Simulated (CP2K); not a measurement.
**Two attempts at CH3AlFN (SMILES [F][Al]1[CH2][NH]1)**

Aim: a single-point energy of CH3AlFN at PM3.

Program for the calculation: CP2K 2026.2.

3 further runs of the same task are left out: 3 set aside as unsound or not needed.

## Step 1: The system as given

CH3AlFN has 7 atoms, charge 0, and is taken as a singlet. As SMILES, `[F][Al]1[CH2][NH]1`. Geometry: a GFN2-xTB relaxation, a rough one for these elements and not checked as a minimum.

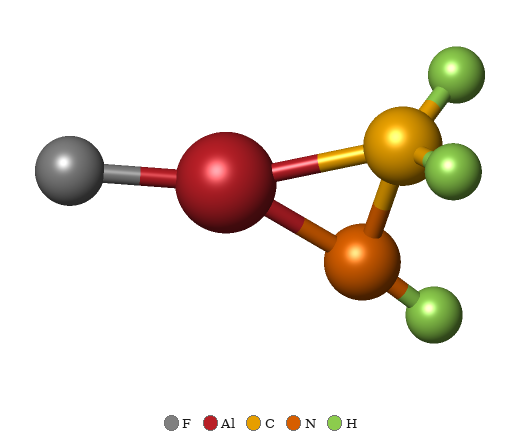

Viewed from a chosen angle; fluorine grey, aluminium red, carbon amber, nitrogen orange, hydrogen green.

## Step 2: Try one

The input, molecule.pdb:

```
HETATM    1 F    MOL A   1      -0.685  -2.574   1.116  1.00  0.00           F
HETATM    2 Al   MOL A   1      -0.298  -1.112   0.464  1.00  0.00          AL
HETATM    3 C    MOL A   1       0.285   0.720   0.321  1.00  0.00           C
HETATM    4 N    MOL A   1      -0.162  -0.071  -0.938  1.00  0.00           N
HETATM    5 H    MOL A   1       1.329   1.023   0.301  1.00  0.00           H
HETATM    6 H    MOL A   1      -0.346   1.577   0.548  1.00  0.00           H
HETATM    7 H    MOL A   1      -0.123   0.437  -1.810  1.00  0.00           H
END
```

The input, gas.inp:

```
&force_eval
 method Quickstep
 &dft
  charge 4
  multiplicity 1
  &qs
   method PM3
   eps_default 1.0E-10
   &se
    &coulomb
     cutoff [angstrom] 50
     rc_range [angstrom] 0
    &end
    &exchange
     cutoff [angstrom] 50
     rc_range [angstrom] 0
    &end
   &end
  &end
  &poisson
   periodic NONE
   poisson_solver ANALYTIC
  &end
  &scf
   scf_guess ATOMIC
   eps_scf 1.0E-06
   max_scf 81
   added_mos 4
   &diagonalization
    algorithm STANDARD
   &end
   &mixing
    method DIRECT_P_MIXING
    alpha 0.4
   &end
  &end
  &print
   &moments
    periodic F
    reference COM
    max_moment 1
   &end
   &mo ON
    energies T
    occupation_numbers T
    ndigits 6
    &each
     qs_scf 0
    &end
    add_last NUMERIC
   &end
   &hirshfeld OFF
   &end
  &end
 &end
 &subsys
  &cell
   abc [angstrom] 18 20.2 18.9
   periodic NONE
  &end
  &topology
   coord_file_name molecule.pdb
   coord_file_format PDB
   conn_file_format OFF
   &center_coordinates
   &end
  &end
 &end
&end

&global
 project gas
 run_type ENERGY
 print_level MEDIUM
&end
```

Started as:

```bash
OMP_NUM_THREADS=1 cp2k.psmp -i gas.inp -o gas.out
```

Standard output:

```text
CP2K| version string:                                       CP2K version 2026.2
[...]
 GLOBAL| Method name                                                        CP2K
[...]
 GLOBAL| Run type                                                         ENERGY
[...]
                             - Atoms:                                          7
[...]
                             - Spherical basis functions:                     19
[...]
 Number of electrons:                                                         18
[...]
     1 P_Mix/Diag. 0.40E+00    0.0     0.65322765       -22.7595259249 -2.28E+01
[...]
    26 DIIS/Diag.  0.30E-06    0.0     0.00000085       -27.2673660421  3.60E-12
  *** SCF run converged in    26 steps ***
  Core-core repulsion energy [eV]:                           1019.67085204160128
  Core Hamiltonian energy [eV]:                             -1206.10988391818296
  Two-electron integral energy [eV]:                        -1111.08746450599119
  Electronic energy [eV]:                                   -1761.65361617117856
  Total energy [eV]:                                         -741.98276412957739
  Atomic reference energy [eV]:                               815.80045145443410
  Heat of formation [kcal/mol]:                              1702.27644426606798
[...]
 SE_DIPOLE| Moment [Debye]         -3.58126896     -13.51872941       5.96563905
 SE_DIPOLE| Derivative [a.u.]       0.00000000       0.00000000       0.00000000
 ENERGY| Total FORCE_EVAL ( QS ) energy [hartree]            -27.267366042128153
[...]
```

It took 1 s on 1 thread of Intel Xeon 6975P-C (Granite Rapids), shared host; peak memory 0.19 GiB.

## Step 3: Diagnosis

It ran to the end. The result can't be trusted all the same.

What is wrong: the charge typed isn't that of the species meant. To mend it: charge 0 in place of 4.

## Step 4: Try two

molecule.pdb is that of step 2.

The input, molecule.inp:

```
&GLOBAL
   PROJECT_NAME molecule
   RUN_TYPE ENERGY
   PRINT_LEVEL MEDIUM
&END GLOBAL

&FORCE_EVAL
   METHOD QS
   &DFT
      &QS
         METHOD PM3
         EPS_DEFAULT 1.0E-10
         &SE
            &COULOMB
               CUTOFF [angstrom] 50
               RC_RANGE [angstrom] 0
            &END COULOMB
            &EXCHANGE
               CUTOFF [angstrom] 50
               RC_RANGE [angstrom] 0
            &END EXCHANGE
         &END SE
      &END QS
      &POISSON
         PERIODIC NONE
         POISSON_SOLVER ANALYTIC
      &END POISSON
      &SCF
         SCF_GUESS ATOMIC
         EPS_SCF 1.0E-06
         MAX_SCF 150
         ADDED_MOS 4
         &DIAGONALIZATION
            ALGORITHM STANDARD
         &END DIAGONALIZATION
         &MIXING
            METHOD DIRECT_P_MIXING
            ALPHA 0.4
         &END MIXING
      &END SCF
      &PRINT
         &MOMENTS
            PERIODIC F
            REFERENCE COM
            MAX_MOMENT 1
         &END MOMENTS
         &MO ON
            ENERGIES T
            OCCUPATION_NUMBERS T
            NDIGITS 6
            &EACH
               QS_SCF 0
            &END EACH
            ADD_LAST NUMERIC
         &END MO
         &HIRSHFELD OFF
         &END HIRSHFELD
      &END PRINT
   &END DFT
   &SUBSYS
      &CELL
         ABC 18 20.2 18.9
         PERIODIC NONE
      &END CELL
      &TOPOLOGY
         COORD_FILE_NAME molecule.pdb
         COORD_FILE_FORMAT PDB
         CONN_FILE_FORMAT OFF
         &CENTER_COORDINATES
         &END CENTER_COORDINATES
      &END TOPOLOGY
   &END SUBSYS
&END FORCE_EVAL
```

Started as:

```bash
OMP_NUM_THREADS=1 cp2k.psmp -i molecule.inp -o molecule.out
```

Standard output:

```text
CP2K| version string:                                       CP2K version 2026.2
[...]
 GLOBAL| Method name                                                        CP2K
[...]
 GLOBAL| Run type                                                         ENERGY
[...]
                             - Atoms:                                          7
[...]
                             - Spherical basis functions:                     19
[...]
 Number of electrons:                                                         22
[...]
     1 P_Mix/Diag. 0.40E+00    0.0     0.80983392       -25.8174383951 -2.58E+01
[...]
    19 DIIS/Diag.  0.52E-06    0.0     0.00000084       -30.0841572568 -6.60E-12
  *** SCF run converged in    19 steps ***
  Core-core repulsion energy [eV]:                           1019.67085204160128
  Core Hamiltonian energy [eV]:                             -1360.29254657215142
  Two-electron integral energy [eV]:                         -956.01971316777144
  Electronic energy [eV]:                                   -1838.30240315603714
  Total energy [eV]:                                         -818.63155111443587
  Atomic reference energy [eV]:                               815.80045145443410
  Heat of formation [kcal/mol]:                               -65.28671429900029
[...]
 SE_DIPOLE| Moment [Debye]         -0.29719125      -1.72234435       1.85265711
 SE_DIPOLE| Derivative [a.u.]       0.00000000       0.00000000       0.00000000
 ENERGY| Total FORCE_EVAL ( QS ) energy [hartree]            -30.084157256750295
[...]
```

Wall time 0.95 s (1 thread of Intel Xeon 6975P-C (Granite Rapids), shared host); peak memory 0.18 GiB.

## Step 5: Outcome

Level: PM3.

| quantity | value |
| --- | --- |
| total energy | -30.08416 Eh |
| dipole moment | 2.55 D |
| HOMO energy | -9.68 eV |
| LUMO energy | -1.94 eV |
| HOMO–LUMO gap | 7.73 eV |
| heat of formation | -65.3 kcal/mol |
